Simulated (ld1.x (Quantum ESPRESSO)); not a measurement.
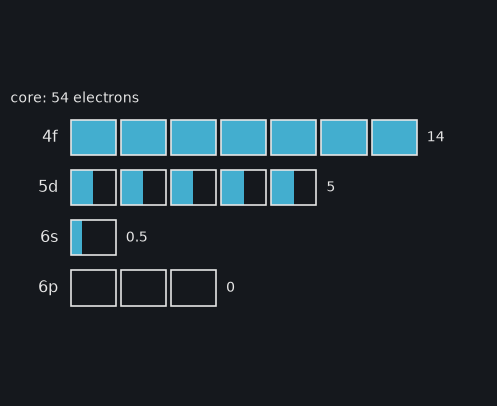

The valence shells of the reference configuration: a box for each of the 2l + 1 orbitals, shaded by the share of the shell that is filled, with the electron count at the right.

## Re: pseudopotential generation

System: rhenium (Re, Z = 75), core [Xe], reference valence 4f14 5d5 6s0.5 6p0 (an ion of charge +1.5), valence charge 21.
Method: ultrasoft potential, PBE, scalar-relativistic, made with ld1.x (Quantum ESPRESSO) 7.5.

**Input**
```
 &input
   title='Re', zed=75., rel=1, dft='PBE', iswitch=3,
   config='[Xe] 4f14 5d5 6s0.5 6p0',
   nld=4, rlderiv=3.05, eminld=-6.0, emaxld=5.0, deld=0.02
 /
 &inputp
   pseudotype=3, tm=.true., lloc=-1, rcloc=1.90,
   nlcc=.false.,
   which_augfun='PSQ', rmatch_augfun=1.20,
   file_pseudopw='Re.UPF', file_wfcaegen='ae.wfc', file_wfcncgen='nc.wfc', file_beta='beta', file_chi='chi', file_wfcusgen='us.wfc'
 /
8
6S  1  0   0.50   0.00  1.50  2.05  0.0
6S  1  0   0.00  -0.85  1.50  2.05  0.0
6P  2  1   0.00   0.00  2.35  2.80  0.0
6P  2  1   0.00  -0.20  2.35  2.80  0.0
5D  3  2   5.00   0.00  1.50  1.80  0.0
5D  3  2   0.00   0.05  1.50  1.80  0.0
4F  4  3  14.00   0.00  1.05  1.15  0.0
4F  4  3   0.00  -2.75  1.05  1.15  0.0
 &test
   configts(1)='4f14 5d5 6s0.5 6p0'
 /
```

Hardware: 1 CPU thread, shared host.

Command:
```bash
ld1.x < Re.in > Re.out
```

**Log**
```
     Program LD1 v.7.5
     --------------------------- All-electron run ----------------------------

     Re
     scalar relativistic calculation

     atomic number is 75.00
     dft =PBE   lsd =0 sic =0 latt =0  beta=0.20 tr2=1.0E-14
     Exchange-correlation= PBE
                           (   1   4   3   4   0   0   0)
     mesh =1275 r(mesh) = 100.23444 a.u. xmin = -7.00 dx = 0.01250
     1 Ry =  13.60569312 eV, c = 137.03599908

     n l     nl                  e(Ry)          e(Ha)          e(eV)
     1 0     1S 1( 2.00)     -5268.3700     -2634.1850    -71679.8250
     2 0     2S 1( 2.00)      -914.1544      -457.0772    -12437.7044
     2 1     2P 1( 6.00)      -797.7847      -398.8924    -10854.4142
     3 0     3S 1( 2.00)      -212.3257      -106.1629     -2888.8385
     3 1     3P 1( 6.00)      -178.0182       -89.0091     -2422.0615
     4 0     4S 1( 2.00)       -45.0123       -22.5062      -612.4239
     4 1     4P 1( 6.00)       -33.7616       -16.8808      -459.3497
     3 2     3D 1(10.00)      -139.1577       -69.5788     -1893.3365
     5 0     5S 1( 2.00)        -7.1532        -3.5766       -97.3242
     5 1     5P 1( 6.00)        -4.3449        -2.1724       -59.1154
     4 2     4D 1(10.00)       -19.6533        -9.8267      -267.3970
     4 3     4F 1(14.00)        -3.9962        -1.9981       -54.3707
     5 2     5D 1( 5.00)        -1.2552        -0.6276       -17.0781
     6 0     6S 1( 0.50)        -1.1983        -0.5991       -16.3034
     6 1     6P 1( 0.00)        -0.7426        -0.3713       -10.1031

     final scf error:  6.5E-15 reached in  26 iterations

     Etot =  -33383.252177 Ry,  -16691.626088 Ha, -454202.284567 eV

     Ekin =   36899.121915 Ry,   18449.560958 Ha,  502038.129287 eV
     Encl =  -82580.676141 Ry,  -41290.338071 Ha,-1123567.337468 eV
     Eh   =   12958.456766 Ry,    6479.228383 Ha,  176308.786107 eV
     Exc  =    -660.154717 Ry,    -330.077358 Ha,   -8981.862493 eV

     normalization and overlap integrals

     s(1S/1S) =  1.000000  <r> =   0.0180  <r2> =    0.0004  r(max) =   0.0112
     s(2S/2S) =  1.000000  <r> =   0.0762  <r2> =    0.0069  r(max) =   0.0644
     s(2P/2P) =  1.000000  <r> =   0.0683  <r2> =    0.0057  r(max) =   0.0527
     s(3S/3S) =  1.000000  <r> =   0.1974  <r2> =    0.0446  r(max) =   0.1818
     s(3P/3P) =  1.000000  <r> =   0.1979  <r2> =    0.0454  r(max) =   0.1795
     s(4S/4S) =  1.000000  <r> =   0.4405  <r2> =    0.2190  r(max) =   0.4148
     s(4P/4P) =  1.000000  <r> =   0.4686  <r2> =    0.2497  r(max) =   0.4306
     s(3D/3D) =  1.000000  <r> =   0.1792  <r2> =    0.0376  r(max) =   0.1470
     s(5S/5S) =  1.000000  <r> =   1.0360  <r2> =    1.2057  r(max) =   0.9347
     s(5P/5P) =  1.000000  <r> =   1.2075  <r2> =    1.6518  r(max) =   1.0592
     s(4D/4D) =  1.000000  <r> =   0.5000  <r2> =    0.2895  r(max) =   0.4415
     s(4F/4F) =  1.000000  <r> =   0.5805  <r2> =    0.4193  r(max) =   0.4148
     s(5D/5D) =  1.000000  <r> =   1.8152  <r2> =    3.8951  r(max) =   1.4120
     s(6S/6S) =  1.000000  <r> =   2.7830  <r2> =    8.7115  r(max) =   2.4474
     s(6P/6P) =  1.000000  <r> =   3.5916  <r2> =   14.5376  r(max) =   3.1034

     ------------------------ End of All-electron run ------------------------

     --------------------- Generating US pseudopotential ---------------------

      Generating local potential from pseudized AE potential:
      Matching radius rcloc =   1.9000

      Local pseudo, rcloc= 1.882 Estimated cut-off energy=     6.77 Ry
      Wfc-us  6S rcutus= 2.029  Estimated cut-off energy=    28.92 Ry
      Wfc-us  6S rcutus= 2.029  Estimated cut-off energy=    29.26 Ry
      Wfc-us  6P rcutus= 2.808  Estimated cut-off energy=     9.23 Ry
      Wfc-us  6P rcutus= 2.808  Estimated cut-off energy=     9.96 Ry
      Wfc-us  5D rcutus= 1.791  Estimated cut-off energy=    35.55 Ry
      Wfc-us  5D rcutus= 1.791  Estimated cut-off energy=    40.30 Ry
      Wfc-us  4F rcutus= 1.142  Estimated cut-off energy=   124.64 Ry
      Wfc-us  4F rcutus= 1.142  Estimated cut-off energy=   183.26 Ry

     Message from routine find_qi:
     qmax not found

 %%%%%%%%%%%%%%%%%%%%%%%%%%%%%%%%%%%%%%%%%%%%%%%%%%%%%%%%%%%%%%%%%%%%%%%%%%%%%%
     Error in routine compute_q_3bess (1):
     problem with the q_i coefficients
 %%%%%%%%%%%%%%%%%%%%%%%%%%%%%%%%%%%%%%%%%%%%%%%%%%%%%%%%%%%%%%%%%%%%%%%%%%%%%%

     stopping ...
```

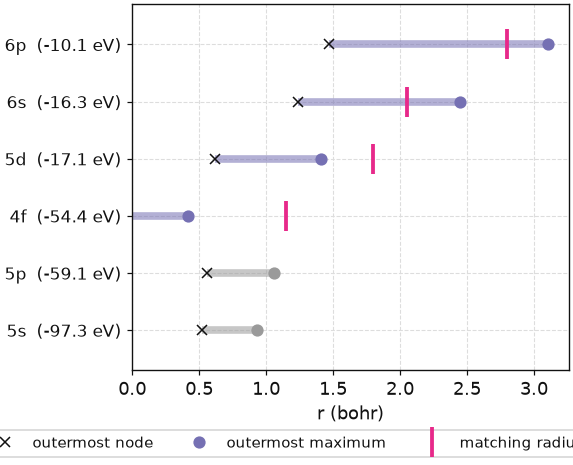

Outer shells of the all-electron reference atom: each bar runs from the outermost node (or the nucleus) to the outermost maximum of u(r); the tick is the radius chosen for the pseudo-wave. Shells without a tick have no pseudo-wave of their own. Levels, nodes and maxima are from ld1.x, scalar-relativistic.

- Radii against the shells: 4f: 1.15 bohr, outside the maximum; 5d: 1.80 bohr, outside the maximum; 6s: 2.05 bohr, between node and maximum; 6p: 2.80 bohr, between node and maximum.

**What the run reported**

```
 quantity                value
  outcome  ended with an error
wall time               0.73 s
```

**What went wrong**

The generator stopped with the message “compute_q_3bess: problem with the q_i coefficients”. In words: no Bessel wave vectors were found that match the logarithmic derivative at the chosen radius.
